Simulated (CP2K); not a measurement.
**C2H7NSSn (SMILES C/N=[CH]/[SnH2][SH]) at GFN1-xTB**

Aim: the vertical electron affinity of C2H7NSSn at GFN1-xTB, from 2 runs. 

The calculation is run with CP2K 2026.2.

1 further run of the same task is left out (set aside as unsound or not needed).

## (1) The structure to begin with

C2H7NSSn: 12 atoms, total charge 0, spin state singlet. As SMILES, `C/N=[CH]/[SnH2][SH]`. The shape comes from a force field and isn't a relaxed structure. This is one conformer, not always the lowest.

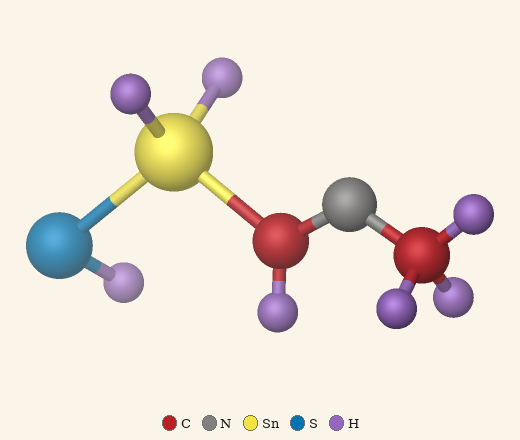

The structure, seen from a chosen angle (carbon red, nitrogen grey, tin yellow, sulfur blue, hydrogen purple).

## (2) Energy and forces at GFN1-xTB

File mol.inp:

```
&GLOBAL
  PROJECT_NAME mol
  RUN_TYPE ENERGY_FORCE
  PRINT_LEVEL MEDIUM
&END GLOBAL

&FORCE_EVAL
  METHOD QUICKSTEP
  &DFT
    CHARGE 0
    MULTIPLICITY 1
    &QS
      METHOD XTB
      EPS_DEFAULT 1.0E-10
      &XTB
        GFN_TYPE 1
        CHECK_ATOMIC_CHARGES F
      &END XTB
    &END QS
    &POISSON
      PERIODIC NONE
      POISSON_SOLVER ANALYTIC
    &END POISSON
    &SCF
      SCF_GUESS ATOMIC
      EPS_SCF 1.0E-06
      MAX_SCF 30
      &OT ON
        MINIMIZER DIIS
        PRECONDITIONER FULL_SINGLE_INVERSE
      &END OT
      &OUTER_SCF
        EPS_SCF 1.0E-06
        MAX_SCF 10
      &END OUTER_SCF
    &END SCF
    &PRINT
      &MOMENTS
        PERIODIC F
        REFERENCE COM
        MAX_MOMENT 1
      &END MOMENTS
      &MO_CUBES
        NLUMO 1
        NHOMO -1
        WRITE_CUBE F
      &END MO_CUBES
      &HIRSHFELD OFF
      &END HIRSHFELD
    &END PRINT
  &END DFT
  &SUBSYS
    &CELL
      ABC [angstrom] 15.9 17.1 18.7
      PERIODIC NONE
    &END CELL
    &COORD
      C     -0.210100     1.221900     2.114500
      N      0.240800     0.245900     1.212600
      C     -0.092000     0.230300    -0.048900
      Sn     0.791800    -1.287700    -1.283000
      S     -0.087200    -0.983100    -3.550200
      H      0.077400     2.286100     1.762400
      H      0.159400     1.086400     3.128600
      H     -1.330300     1.250800     2.125500
      H     -0.706600     1.000800    -0.425200
      H      0.188700    -2.855800    -0.662100
      H      2.456700    -1.227700    -1.245200
      H     -1.411700    -1.023100    -3.095000
    &END COORD
    &TOPOLOGY
      &CENTER_COORDINATES
      &END CENTER_COORDINATES
    &END TOPOLOGY
  &END SUBSYS
  &PRINT
    &FORCES ON
    &END FORCES
  &END PRINT
&END FORCE_EVAL
```

Run with:

```console
$ OMP_NUM_THREADS=1 cp2k.psmp mol.inp > mol.out
```

Log, shortened:

```text
CP2K| version string:                                       CP2K version 2026.2
[...]
 GLOBAL| Method name                                                        CP2K
[...]
 GLOBAL| Run type                                                   ENERGY_FORCE
[...]
                             - Atoms:                                         12
[...]
                             - Spherical basis functions:                     44
[...]
 Number of electrons:                                                         30
[...]
     1 OT DIIS     0.80E-01    0.0     0.08423959       -17.2174533181 -1.72E+01
[...]
    16 OT DIIS     0.80E-01    0.0     0.00000078       -17.3236732588 -4.03E-11
  *** SCF run converged in    16 steps ***
[...]
 TB_DIPOLE| Moment [Debye]         -0.47710367       0.45916042       0.53618507
 TB_DIPOLE| Derivative [a.u.]       0.00000000       0.00000000       0.00000000
[...]
 ENERGY| Total FORCE_EVAL ( QS ) energy [hartree]            -17.323673258840333
 FORCES| Atomic forces [hartree/bohr]
 FORCES|   Atom     x               y               z               |f|
 FORCES|      1 -2.60583063E-02  5.37831018E-02 -5.09382063E-03   5.99800331E-02
 FORCES|      2  1.02701187E-02 -3.11169043E-02 -4.82140957E-02   5.82952494E-02
 FORCES|      3  2.25990867E-02 -3.50945962E-03  5.51971303E-02   5.97474537E-02
 FORCES|      4 -2.57244410E-02 -1.35377498E-02 -4.83687446E-03   2.94688461E-02
 FORCES|      5 -2.29632914E-02 -3.44317968E-03  2.56450513E-02   3.45953305E-02
 FORCES|      6 -3.12208538E-03 -2.79283954E-02  8.81417328E-03   2.94522043E-02
 FORCES|      7  2.22213311E-03 -4.56470492E-03 -2.67129509E-03   5.73674333E-03
 FORCES|      8  1.26708500E-02 -3.26127404E-03  2.87288704E-03   1.33955152E-02
 FORCES|      9 -1.56943303E-02  1.62361102E-02 -1.29211312E-02   2.60168967E-02
 FORCES|     10  1.03026120E-02  1.73636570E-02 -6.62693848E-03   2.12498639E-02
 FORCES|     11  4.46954021E-03 -1.04442461E-03 -6.18045582E-04   4.63137051E-03
 FORCES|     12  3.10281136E-02  1.02322340E-03 -1.15470408E-02   3.31228769E-02
 FORCES| Sum     2.08166817E-17 -1.27285335E-16  3.81639165E-16
[...]
```

It took 0.48 s on 1 thread of Arm Neoverse V1, shared host.

## (3) The doublet anion, same level

File mol.inp:

```
&force_eval
  method Quickstep
  &dft
    charge -1
    multiplicity 2
    uks T
    &qs
      method XTB
      eps_default 1.0E-10
      &xtb
        gfn_type 1
        check_atomic_charges F
      &end xtb
    &end qs
    ! isolated system
    &poisson
      periodic NONE
      poisson_solver ANALYTIC
    &end poisson
    ! self-consistent field
    &scf
      scf_guess ATOMIC
      eps_scf 1.0E-06
      max_scf 100
      added_mos 8
      &diagonalization
        algorithm STANDARD
      &end diagonalization
      &mixing
        method BROYDEN_MIXING
        alpha 0.2
        nbuffer 8
      &end mixing
    &end scf
    &print
      &moments
        periodic F
        reference COM
        max_moment 1
      &end moments
      &mo ON
        energies T
        occupation_numbers T
        ndigits 6
        &each
          qs_scf 0
        &end each
        add_last NUMERIC
      &end mo
      &hirshfeld OFF
      &end hirshfeld
    &end print
  &end dft
  &subsys
    ! vacuum box
    &cell
      abc 15.9 17.1 18.7
      periodic NONE
    &end cell
    &coord
      C     -0.210100     1.221900     2.114500
      N      0.240800     0.245900     1.212600
      C     -0.092000     0.230300    -0.048900
      Sn     0.791800    -1.287700    -1.283000
      S     -0.087200    -0.983100    -3.550200
      H      0.077400     2.286100     1.762400
      H      0.159400     1.086400     3.128600
      H     -1.330300     1.250800     2.125500
      H     -0.706600     1.000800    -0.425200
      H      0.188700    -2.855800    -0.662100
      H      2.456700    -1.227700    -1.245200
      H     -1.411700    -1.023100    -3.095000
    &end coord
    &topology
      &center_coordinates
      &end center_coordinates
    &end topology
  &end subsys
  &print
    &forces ON
    &end forces
  &end print
&end force_eval

&global
  project_name mol
  run_type ENERGY_FORCE
  print_level MEDIUM
&end global
```

Run with:

```console
$ OMP_NUM_THREADS=1 cp2k.psmp -i mol.inp -o mol.out
```

Log, shortened:

```text
CP2K| version string:                                       CP2K version 2026.2
[...]
 GLOBAL| Method name                                                        CP2K
[...]
 GLOBAL| Run type                                                   ENERGY_FORCE
[...]
                             - Atoms:                                         12
[...]
                             - Spherical basis functions:                     44
[...]
 Number of electrons:                                                         16
[...]
     1 NoMix/Diag. 0.20E+00    0.0     0.65079872       -17.3647994323 -1.74E+01
[...]
    66 Broy./Diag. 0.20E+00    0.0     0.00000053       -17.4905884680 -2.90E-07
  *** SCF run converged in    66 steps ***
[...]
 TB_DIPOLE| Moment [Debye]          0.83398269      -2.44069687      -3.82637271
 TB_DIPOLE| Derivative [a.u.]       0.00000000       0.00000000       0.00000000
[...]
 ENERGY| Total FORCE_EVAL ( QS ) energy [hartree]            -17.490589604859913
 FORCES| Atomic forces [hartree/bohr]
 FORCES|   Atom     x               y               z               |f|
 FORCES|      1 -1.86204223E-02  4.31533919E-02 -1.85851998E-02   5.05405284E-02
 FORCES|      2  4.01000758E-02 -3.66816117E-02  5.49137531E-02   7.72598019E-02
 FORCES|      3 -9.77451669E-03 -2.21244248E-02 -4.23533965E-02   4.87733692E-02
 FORCES|      4 -3.79056784E-02  2.84109145E-02  2.40532191E-02   5.31279387E-02
 FORCES|      5 -2.87730661E-02 -5.84402818E-03  6.42482162E-03   3.00552879E-02
 FORCES|      6 -2.01544244E-03 -1.58438024E-02  9.51692972E-03   1.85919347E-02
 FORCES|      7  2.43765830E-03 -3.83080147E-03  3.40978654E-05   4.54074670E-03
 FORCES|      8  5.29859224E-03 -7.30211620E-04  5.92412878E-03   7.98145291E-03
 FORCES|      9 -1.34025394E-02  1.72117732E-02 -1.90051207E-02   2.89321242E-02
 FORCES|     10  1.05553776E-02  6.74015566E-03 -7.63538522E-03   1.46678152E-02
 FORCES|     11  2.13534432E-02 -1.15707767E-02 -2.66446714E-03   2.44325969E-02
 FORCES|     12  3.07465182E-02  1.10942157E-03 -1.06233807E-02   3.25489695E-02
 FORCES| Sum    -1.83880688E-16 -4.73145828E-16 -1.26634814E-16
[...]
```

Run time: 0.5 s. Hardware: 1 thread of Arm Neoverse V1, shared host.

## (4) Summary of results

At GFN1-xTB:

```
                                                   quantity          value
                             singlet C2H7NSSn: total energy   -17.32367 Eh
singlet C2H7NSSn: dipole moment (from atomic charges alone)         0.85 D
                              singlet C2H7NSSn: HOMO energy      -10.78 eV
                        singlet C2H7NSSn: dispersion energy  -11.49 kJ/mol
                 singlet C2H7NSSn: largest force on an atom     3.084 eV/Å
                                doublet anion: total energy   -17.49059 Eh
          doublet anion: HOMO energy (highest over α and β)       -1.39 eV
           doublet anion: LUMO energy (lowest over α and β)       -1.39 eV
                           doublet anion: dispersion energy  -11.49 kJ/mol
                    doublet anion: largest force on an atom     3.973 eV/Å
          vertical electron affinity (to the doublet anion)       4.542 eV
```

At fixed nuclei the extra electron is bound by 4.54 eV (438 kJ/mol). The largest force (singlet C2H7NSSn) is 3.08 eV/Å: the shape isn't a stationary point for this species at this level. A minimal valence basis can't be trusted even for the sign of an electron affinity. xTB total energies overstate such differences by several eV unless an empirical shift is taken off; none is applied here. The dipole (singlet C2H7NSSn) comes from point charges on the atoms alone, without atomic dipoles, so it is partial.
